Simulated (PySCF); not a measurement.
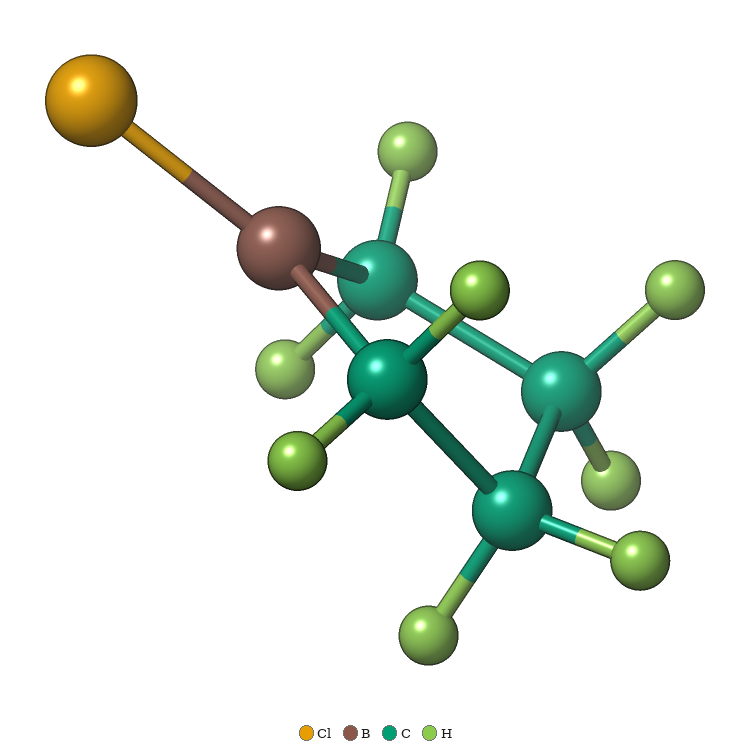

The picture shows a molecular structure as a ball-and-stick model. Every bond is drawn as one stick, whatever its order.

The computed structure is the end point of a GFN2-xTB optimisation. No frequency run is at hand to confirm it as a minimum.

Description:

It has 14 atoms: 4 carbon, 8 hydrogen, 1 boron and 1 chlorine (C4H8BCl). SMILES: `ClB1CCCC1`. Independent rings (smallest set): 1 of 5 members. The point group is C2. Coordination: 1 B trigonal planar; 4 C tetrahedral.

The parts below concern this one geometry. Atoms keep their numbers from picture to picture.

**Dipole moment**

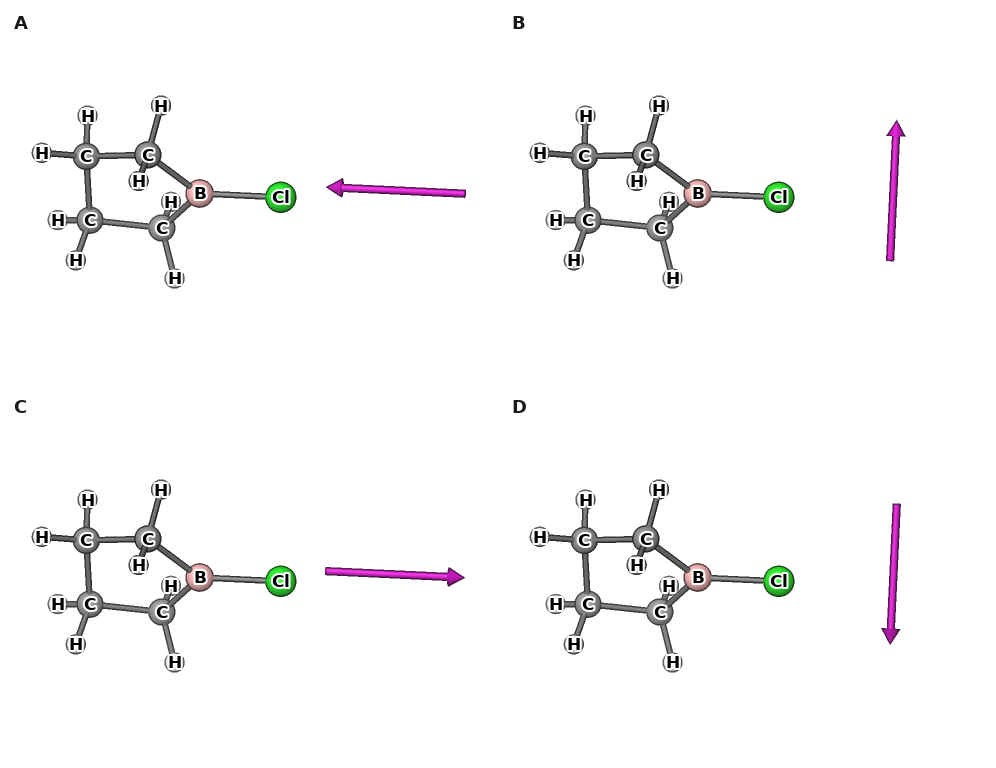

The same molecule four times, each with an arrow. No frequency run is at hand to confirm it as a minimum. Method: B3LYP/pcJ-1, gas phase (PySCF 2.14.0).

> Which arrow points along the dipole moment, from the negative to the positive end?

A. The dipole moment is 1.08 D.

**Quadrupole coupling**

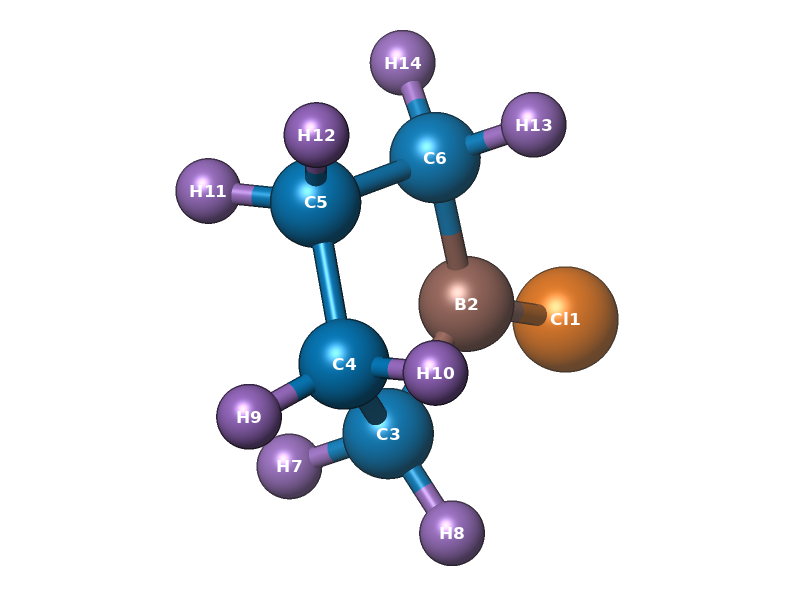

No frequency run is at hand to confirm it as a minimum. Electric field gradients from the ground-state density, B3LYP/pcJ-1 (PySCF 2.14.0), non-relativistic apart from any core potentials.

Give the largest field-gradient component, the quadrupole coupling constant and the asymmetry for 35Cl at Cl1 (Q = −81.7 mb), 11B at B2 (Q = 40.59 mb).

```csv
atom,V_zz (a.u.),e²qQ/h (MHz),η
Cl1,1.766,−33.9,0.91
B2,0.472,4.51,0.53
```

**Spin–spin coupling**

No frequency run is at hand to confirm it as a minimum. Properties computed with B3LYP/pcJ-1 indirect spin-spin coupling, non-relativistic, gas phase (PySCF 2.14.0). Isotopes: 11B, 13C, 1H.

Give the spin–spin coupling constants of these pairs, with the number of bonds between them: B2/C3, B2/C6, B2/H7, B2/C5, B2/H8, B2/H14, B2/H13, B2/C4, B2/H12, B2/H9.

```tsv
pair	bonds apart	J (Hz)
B2, C3	1	56.8
B2, C6	1	56.9
B2, H7	2	−4.5
B2, C5	2	4.1
B2, H8	2	−3.3
B2, H14	2	−3.3
B2, H13	2	−4.5
B2, C4	2	4.1
B2, H12	3	9.5
B2, H9	3	9.5
```

The geometry is semi-empirical. Around B such bond lengths and angles can be off by a tenth of an ångström or more and by several degrees, and values that hang on the shape move with them.

Time and hardware: the B3LYP/pcJ-1 indirect spin-spin coupling run behind this (14 atoms in its input) needed 82 s of wall time on one thread of AMD EPYC, with a peak memory of 0.92 GiB. The host was shared, so the time is rough.
